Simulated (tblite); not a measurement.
CH6OSSi: saddle-point search

System: CH6OSSi.
Method: GFN2-xTB saddle search (eigenvector following) and harmonic vibrations, gas phase (tblite 0.8.0).

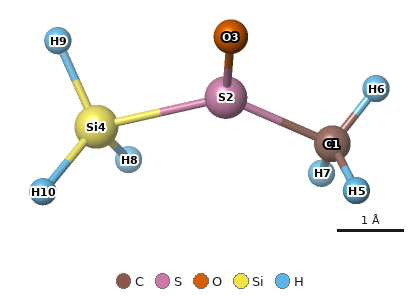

*The structure as given in the input (ball-and-stick view, seen at a tilt; atoms are numbered from 1 in the order of the input).*

The input:
```
{"job": {"xc": "GFN2-xTB", "basis": "xTB", "kind": "saddle"}, "charge": 0, "multiplicity": 1}
C      1.750244    -0.408174     0.071063
S      0.203904     0.607753     0.019535
O      0.441163     2.078666     0.175460
Si    -1.872504    -0.032676    -0.067007
H      2.179954    -0.447789     1.067592
H      2.432653     0.074862    -0.616970
H      1.459423    -1.390428    -0.277975
H     -1.543718    -1.328418    -0.633859
H     -2.416021     1.008568    -0.920404
H     -2.635098    -0.162363     1.182566
```

The first line tells a small driver script what to run in tblite; the rest is the geometry in Å.

Hardware: 1 CPU thread, shared host.

Command:
```bash
OMP_NUM_THREADS=1 python <driver script> task.json out
```

The program's output:
```
step      E/eV     max force
  0    -385.60427   1.5268
  1    -385.54347   0.2087
  2    -385.54899   0.1080
  3    -385.55361   0.1130
  4    -385.55626   0.1651
  5    -385.55743   0.0666
  6    -385.55811   0.0363
  7    -385.55816   0.0055
  8    -385.55817   0.0010
lowest wavenumbers (cm-1): -527.2 107.1 108.5 129.4 247.4 411.6
```

Trajectory as extended XYZ (Å, eV, eV/Å), 9 frames, from step=0 to step=8:
```
10
Properties=species:S:1:pos:R:3:forces:R:3 step=0 energy=-385.60427
C     1.7502   -0.4082    0.0711   -0.0150  -0.0130   0.5100
S     0.2039    0.6078    0.0195    0.0620   0.1040  -1.5220
O     0.4412    2.0787    0.1755   -0.0260  -0.0580   0.5600
Si   -1.8725   -0.0327   -0.0670   -0.0130  -0.0340   0.4450
H     2.1800   -0.4478    1.0676   -0.0220  -0.0160   0.0120
H     2.4327    0.0749   -0.6170    0.0050   0.0090  -0.0260
H     1.4594   -1.3904   -0.2780   -0.0180   0.0140   0.0180
H    -1.5437   -1.3284   -0.6339   -0.0020  -0.0150   0.0030
H    -2.4160    1.0086   -0.9204    0.0140  -0.0030   0.0090
H    -2.6351   -0.1624    1.1826    0.0150   0.0120  -0.0090
10
Properties=species:S:1:pos:R:3:forces:R:3 step=1 energy=-385.54347
C     1.7417   -0.4085    0.0589    0.0160   0.0190   0.0440
S     0.1954    0.6089    0.1079    0.0680   0.0230  -0.1960
O     0.4247    2.0850    0.2739   -0.0130  -0.0780   0.1040
Si   -1.8566   -0.0332   -0.1149   -0.0140   0.0170   0.0790
H     2.2184   -0.4024    1.0360   -0.0610   0.0030  -0.0740
H     2.3928    0.0331   -0.6905   -0.0340  -0.0540   0.0500
H     1.4192   -1.4047   -0.2242    0.0270   0.0820   0.0330
H    -1.5239   -1.3463   -0.6392   -0.0150  -0.0010   0.0030
H    -2.4333    0.9896   -0.9725   -0.0200  -0.0290  -0.0080
H    -2.5784   -0.1217    1.1644    0.0460   0.0190  -0.0350
10
Properties=species:S:1:pos:R:3:forces:R:3 step=2 energy=-385.54899
C     1.7368   -0.4068    0.0425   -0.0340   0.0720   0.0190
S     0.1971    0.6154    0.1266    0.0270  -0.0140  -0.0210
O     0.4233    2.0850    0.3476   -0.0050  -0.0700   0.0210
Si   -1.8483   -0.0307   -0.1216   -0.0730   0.0270   0.0280
H     2.1965   -0.4382    1.0225    0.0160   0.0060   0.0510
H     2.4011    0.0499   -0.6793    0.0450   0.0240  -0.0580
H     1.4138   -1.3873   -0.2760   -0.0360  -0.0470  -0.0120
H    -1.5142   -1.3663   -0.5912   -0.0070   0.0600   0.0170
H    -2.4565    0.9240   -1.0442    0.0230  -0.0760   0.0510
H    -2.5495   -0.0450    1.1731    0.0440   0.0180  -0.0970
10
Properties=species:S:1:pos:R:3:forces:R:3 step=3 energy=-385.55361
C     1.7523   -0.4038    0.0248    0.0030   0.0120   0.0190
S     0.1972    0.5921    0.1441    0.0110   0.0770  -0.0440
O     0.4113    2.0532    0.4304   -0.0200  -0.1090   0.0220
Si   -1.8597   -0.0252   -0.1131   -0.0280   0.0110  -0.0270
H     2.2198   -0.4536    1.0035   -0.0200   0.0130  -0.0410
H     2.4057    0.0808   -0.6936   -0.0240  -0.0180   0.0260
H     1.4375   -1.3817   -0.3170    0.0040   0.0140   0.0130
H    -1.5213   -1.3769   -0.5292   -0.0160   0.0510   0.0200
H    -2.4498    0.8714   -1.1074    0.0360  -0.0640   0.0690
H    -2.5929    0.0438    1.1576    0.0530   0.0130  -0.0570
10
Properties=species:S:1:pos:R:3:forces:R:3 step=4 energy=-385.55626
C     1.7566   -0.4015    0.0111    0.0080   0.0180  -0.0040
S     0.1944    0.5765    0.1560    0.0210   0.1480   0.0310
O     0.3944    2.0273    0.5058   -0.0150  -0.1620  -0.0280
Si   -1.8610   -0.0244   -0.1206   -0.0710   0.0200   0.0520
H     2.2266   -0.4535    0.9869    0.0070   0.0010   0.0010
H     2.4027    0.0964   -0.7037   -0.0090  -0.0100   0.0020
H     1.4518   -1.3795   -0.3378   -0.0080   0.0060   0.0050
H    -1.5337   -1.3889   -0.4945   -0.0080   0.0230   0.0040
H    -2.4477    0.8291   -1.1534    0.0180  -0.0370   0.0360
H    -2.5841    0.1186    1.1503    0.0550  -0.0070  -0.0990
10
Properties=species:S:1:pos:R:3:forces:R:3 step=5 energy=-385.55743
C     1.7598   -0.3990    0.0038   -0.0010   0.0010   0.0080
S     0.1942    0.5722    0.1652    0.0100   0.0630  -0.0190
O     0.3936    2.0108    0.5517   -0.0090  -0.0510   0.0050
Si   -1.8640   -0.0208   -0.1176    0.0060  -0.0090  -0.0590
H     2.2416   -0.4522    0.9742   -0.0080   0.0050  -0.0080
H     2.3962    0.1019   -0.7175   -0.0090  -0.0040   0.0060
H     1.4535   -1.3765   -0.3447   -0.0020  -0.0030   0.0060
H    -1.5357   -1.3905   -0.4687   -0.0060   0.0080  -0.0040
H    -2.4423    0.8032   -1.1803    0.0220  -0.0250   0.0400
H    -2.5968    0.1510    1.1339   -0.0040   0.0150   0.0260
10
Properties=species:S:1:pos:R:3:forces:R:3 step=6 energy=-385.55811
C     1.7563   -0.3976    0.0021    0.0160  -0.0140  -0.0050
S     0.1937    0.5742    0.1742    0.0020   0.0100   0.0010
O     0.3910    2.0042    0.5890   -0.0010  -0.0110  -0.0020
Si   -1.8599   -0.0220   -0.1269    0.0000  -0.0010   0.0010
H     2.2608   -0.4136    0.9629   -0.0120  -0.0010  -0.0290
H     2.3756    0.0752   -0.7534   -0.0190  -0.0170   0.0250
H     1.4410   -1.3885   -0.3012    0.0140   0.0320   0.0100
H    -1.5311   -1.3873   -0.4921    0.0000   0.0010   0.0000
H    -2.4391    0.8055   -1.1830    0.0000   0.0000   0.0000
H    -2.5884    0.1499    1.1284    0.0000   0.0000   0.0000
10
Properties=species:S:1:pos:R:3:forces:R:3 step=7 energy=-385.55816
C     1.7566   -0.3976    0.0014   -0.0020   0.0020   0.0010
S     0.1936    0.5736    0.1743    0.0000   0.0020   0.0000
O     0.3907    2.0031    0.5900    0.0000  -0.0020   0.0000
Si   -1.8602   -0.0221   -0.1263    0.0000   0.0010   0.0010
H     2.2587   -0.4184    0.9622    0.0020   0.0000   0.0030
H     2.3769    0.0789   -0.7494    0.0020   0.0020  -0.0040
H     1.4433   -1.3861   -0.3074   -0.0020  -0.0050  -0.0010
H    -1.5320   -1.3886   -0.4873    0.0000  -0.0010   0.0000
H    -2.4390    0.8016   -1.1857    0.0000   0.0000   0.0000
H    -2.5885    0.1555    1.1283    0.0000   0.0000   0.0000
10
Properties=species:S:1:pos:R:3:forces:R:3 step=8 energy=-385.55817
C     1.7564   -0.3977    0.0020    0.0000   0.0000   0.0000
S     0.1936    0.5738    0.1743    0.0000   0.0000   0.0000
O     0.3909    2.0034    0.5894    0.0000   0.0000   0.0000
Si   -1.8601   -0.0220   -0.1268    0.0000   0.0000   0.0000
H     2.2605   -0.4141    0.9619    0.0000   0.0000  -0.0010
H     2.3752    0.0755   -0.7524    0.0000   0.0000   0.0000
H     1.4426   -1.3878   -0.3018    0.0000   0.0000   0.0000
H    -1.5315   -1.3874   -0.4914    0.0000   0.0000   0.0000
H    -2.4391    0.8050   -1.1835    0.0000   0.0000   0.0000
H    -2.5885    0.1512    1.1283    0.0000   0.0000   0.0000
```

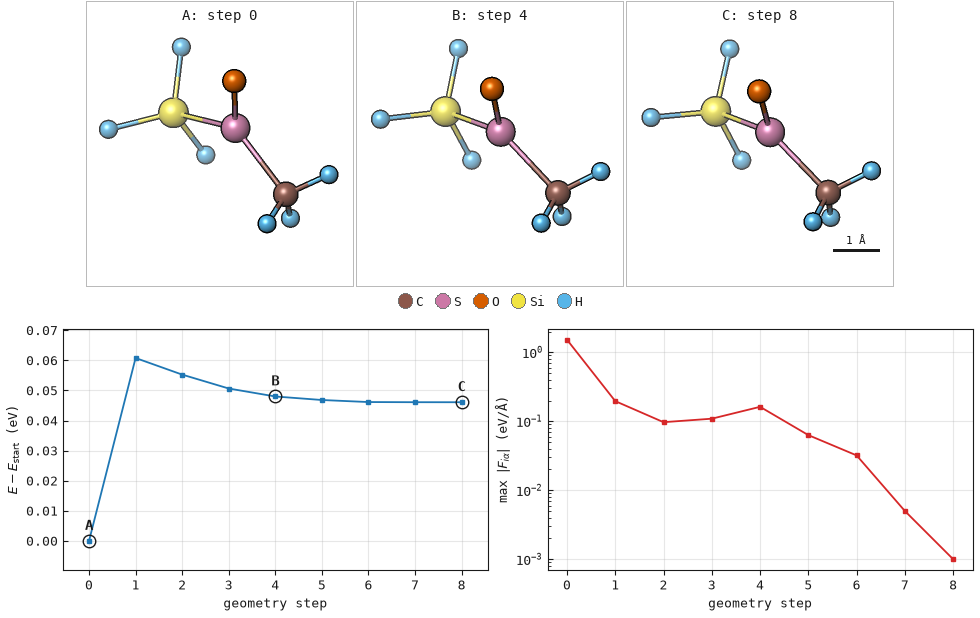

*Frames of the saddle-point search (ball-and-stick view, seen at a tilt) above the curves, on which the letters mark them (steps are counted from 0).*

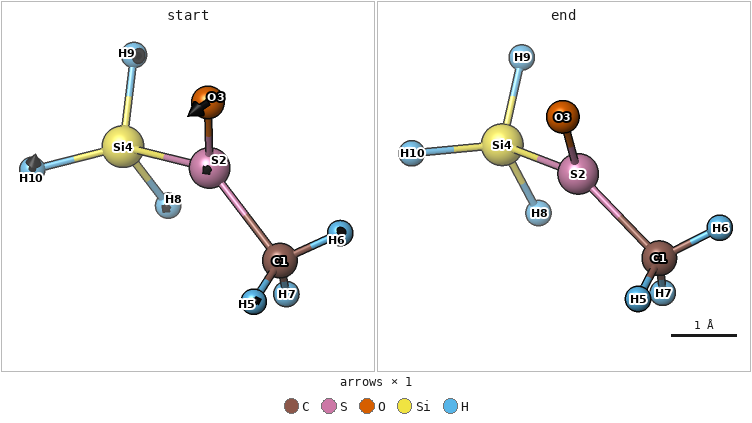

*Before (left) and after (right) the saddle-point search, at one scale (ball-and-stick view, seen at a tilt). The black arrows give the displacements, at true length.*

Over 8 geometry steps the energy rises by 0.046 eV. Largest force component: 1.5 eV/Å at the start, 0.001 eV/Å at the end. The atom that moves furthest after the best rigid fit is O3 (0.43 Å). Largest moves by element: O 0.43 Å, H 0.33 Å, S 0.16 Å, C 0.07 Å, Si 0.06 Å. Distances before and after: S2–Si4 2.175 → 2.159 Å, Si4–H9 1.452 → 1.461 Å, Si4–H10 1.470 → 1.461 Å. Among the angles that change: S2–Si4–H10 119.2° → 108.8°, S2–Si4–H9 99.8° → 108.8°, H8–Si4–H10 111.8° → 116.1°. (Atoms are counted from 1 in the order of the input.)

Summary:

- outcome: converged
- total energy: −385.5582 eV
- point group: Cs
- wall time: 1.4 s
- peak memory: 0.2 GiB

Hardware: one thread of Intel Xeon Platinum 8488C. The machine was shared with other jobs.
